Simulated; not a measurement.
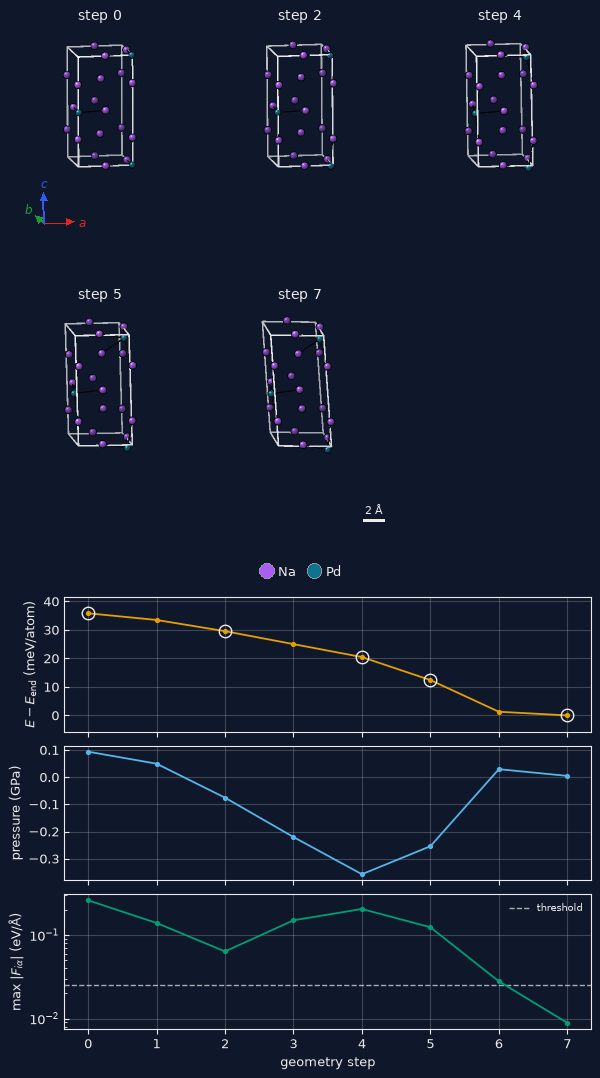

Frames of a relaxation of crystalline Na4Pd (a generated structure, set up in P1) (coarse preliminary run), marked on the history of the run. A ball-and-stick model of the cell of the calculation, seen slightly off an axis.

Theory: DFT PBE, scalar-relativistic, plane waves, PAW.

The input:
```yaml
crystal:
  lattice:
    - [5.5449858857, 0.0827777547, -0.0151663719]
    - [0.0827777547, 5.6095434599, 0.0630763207]
    - [-0.0303327437, 0.1261526413, 11.0701279578]
  atoms:
    - { symbol: Na, position: [0.499027699, -0.0041570722, 0.0028965433] }
    - { symbol: Na, position: [0.5027148781, 0.0012893082, 0.5060575924] }
    - { symbol: Na, position: [-0.0101608401, 0.5032810054, 0.0024589138] }
    - { symbol: Na, position: [0.0114275651, 0.500949663, 0.4979323519] }
    - { symbol: Na, position: [-0.006820063, 0.0008379102, 0.2501080703] }
    - { symbol: Na, position: [-0.0062735949, -4.38632e-05, 0.7464419566] }
    - { symbol: Na, position: [0.4939512928, 0.4883044431, 0.2499277386] }
    - { symbol: Na, position: [0.5134857883, 0.4829044957, 0.7516382881] }
    - { symbol: Pd, position: [-0.0084606534, 0.0098918548, 0.0003359339] }
    - { symbol: Pd, position: [0.0111079279, 0.0167422551, 0.4922026111] }
basis:
  ecutwfc: 420
kpoints:
  mp_grid: { grid: [4, 4, 2] }
hamiltonian:
  xc: pbe
scf:
  occupations: { method: gaussian, width: 0.2 }
  lower_state_search: "off"
output:
  forces: true
  stress: true
  eigenvalues: true
relax:
  adjacent_minimum: "off"
  f_tol: 0.025
  max_steps: 60
  cell: { stress_tol: 0.25 }
```

Launched with:
```bash
dft run input.yaml --threads 1 --pin off --max-ram 2048MiB --backend cpu --events-out ev --progress --plain --runs-dir out
```

### Describe the path.

The run was cut off at its time limit before the relaxation converged, so the last structure is only a point on the way. The energy falls by 35.8 meV per atom in 7 geometry steps. The largest force component goes from 0.26 to 0.0089 eV/Å. The pressure goes from 0.09 to 0.01 GPa. The largest move relative to the cell is that of Pd9, 0.59 Å roughly along [−3 3 −2]. Largest moves by element: Pd 0.59 Å, Na 0.54 Å. Cell: a 5.546 → 5.474 Å (−1.3 %), b 5.611 → 5.578 Å (−0.6 %), c 11.071 → 11.102 Å (+0.3 %), α 88.7° → 81.3°, β 90.3° → 96.1°, γ 88.3° → 83.5°. Volume −4.1 %. Near-neighbour distances that change, for instance: Na7–Pd10 4.644 → 3.002 Å, Na8–Pd9 4.564 → 2.982 Å, Na2–Pd10 2.728 → 2.872 Å, Na5–Pd10 2.685 → 2.825 Å. New bonds form: Na7–Pd10 (4.64 → 3.00 Å), Na8–Pd9 (4.56 → 2.98 Å). Bond angles that change, for instance: Pd9–Na1–Pd9 176.6° → 147.6°, Na1–Pd9–Na1 176.6° → 147.6°, Na5–Pd9–Na6 177.8° → 150.9°. The space group stays P1 (No. 1). From step 0 to 2: Pd9 moves most (0.21 Å), volume +0.3 %, energy −6.3 meV per atom. From step 2 to 4: Pd9 moves most (0.38 Å), volume −0.6 %, energy −9.1 meV per atom. From step 4 to 5: Na8 moves most (0.18 Å), volume −1.5 %, energy −8.1 meV per atom. From step 5 to 7: Na atoms move most (0.15 Å), volume −2.3 %, energy −12.4 meV per atom.

| step | E − E(0), meV/atom | largest force component, eV/Å | pressure, GPa | volume, Å³/atom |
| --- | --- | --- | --- | --- |
| 0 | 0.00 | 0.2621 | 0.09 | 34.421 |
| 1 | -2.34 | 0.1400 | 0.05 | 34.463 |
| 2 | -6.27 | 0.0638 | -0.08 | 34.522 |
| 3 | -10.82 | 0.1508 | -0.22 | 34.452 |
| 4 | -15.36 | 0.2062 | -0.36 | 34.307 |
| 5 | -23.44 | 0.1245 | -0.25 | 33.799 |
| 6 | -34.55 | 0.0280 | 0.03 | 32.931 |
| 7 | -35.84 | 0.0089 | 0.01 | 33.023 |

Timing: the PBE cell relaxation behind this (10 atoms in its input) was stopped at its time limit after 9.7 min of wall time on one thread of Arm Neoverse N1, with a peak memory of 0.64 GiB. The host was shared, and the program was a development build.
